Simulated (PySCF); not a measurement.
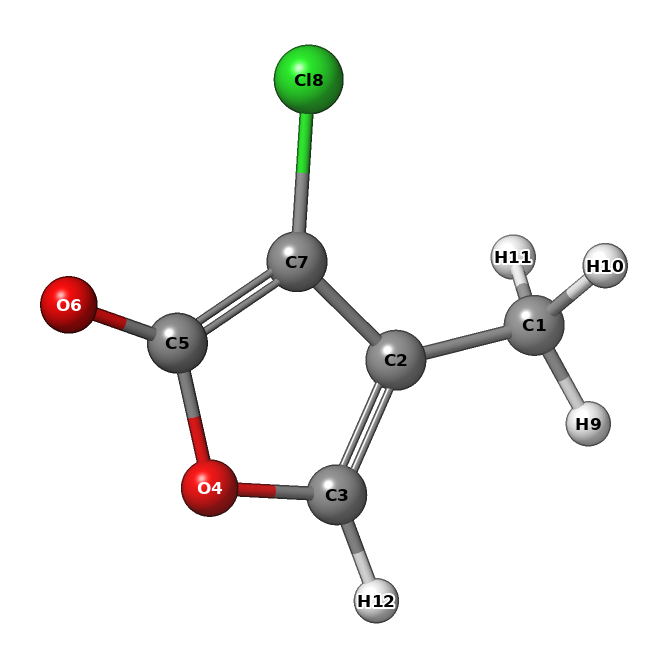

State: neutral, doublet. The computed structure is the end point of a GFN2-xTB optimisation. No frequency run is at hand to confirm it as a minimum. Level of theory: UKS B3LYP, pcH-1 on C Cl H O, non-relativistic (PySCF 2.14.0). Fermi-contact and spin-dipolar terms alone, no spin-orbit part.

Question: Which nucleus has the largest dipolar (anisotropic) hyperfine coupling?

Answer: 17O at O6: principal values −82.6, 40.8, 41.8 MHz.

List the isotropic and dipolar parts for the nuclei with the largest dipolar parts, one of each equivalent set.

```
atom  isotope  a_iso (MHz)  dipolar part (MHz)
  O6      17O        −18.3   −82.6, 40.8, 41.8
  C3      13C         43.3  −41.4, −39.1, 80.5
  C7      13C         40.9  −36.6, −35.4, 72.0
 Cl8     35Cl          3.4  −18.3, −12.9, 31.1
 H12       1H        −35.3   −19.6, −1.0, 20.6
  C2      13C        −30.7     −15.9, 7.7, 8.1
  O4      17O          2.3      −6.8, 3.1, 3.8
  H9       1H         −1.6     −1.7, −1.5, 3.2
```

Time and hardware: the PySCF run behind this (12 atoms in its input) needed 68 s on one thread of Arm Neoverse V1, with a peak memory of 0.89 GiB. The host was shared with other jobs, which can slow a run.
